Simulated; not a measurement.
# What Pb does to the states of a Zr surface

Pb on a (0001) slab of Zr, 4 metal layers, one Pb atom per 2 × 2 cell, on top of a metal atom. A PBE calculation by the program (a plane-wave cutoff of 420 eV and 6 × 6 × 1 k-points). Curves are smoothed (Gaussian, σ = 0.15 eV).

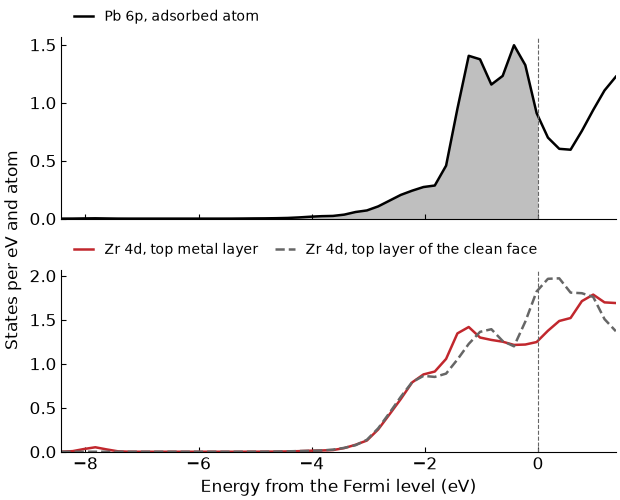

The filled Pb 6p states hold 2.4 electrons and peak at −0.4 eV. Counted from −6.4 eV up, the filled Zr 4d states of the top metal layer are centred at −1.2 eV, much as without Pb.

Spin–orbit coupling is left out. It splits the 6p states of Pb by over 1 eV, so the real states there look different.

Run times and hardware (PBE, cutoff 420 eV), all on 4 threads of Arm Neoverse V2, shared host:

| run | formula | atoms | k-mesh | wall time |
| --- | --- | --- | --- | --- |
| relaxation of atoms and DOS | Zr | 4 | 18×18×1 | 15 s |
| SCF, states at listed k-points, fields at the nuclei and DOS | Zr16Pb | 17 | 6×6×1 | 4.5 min |
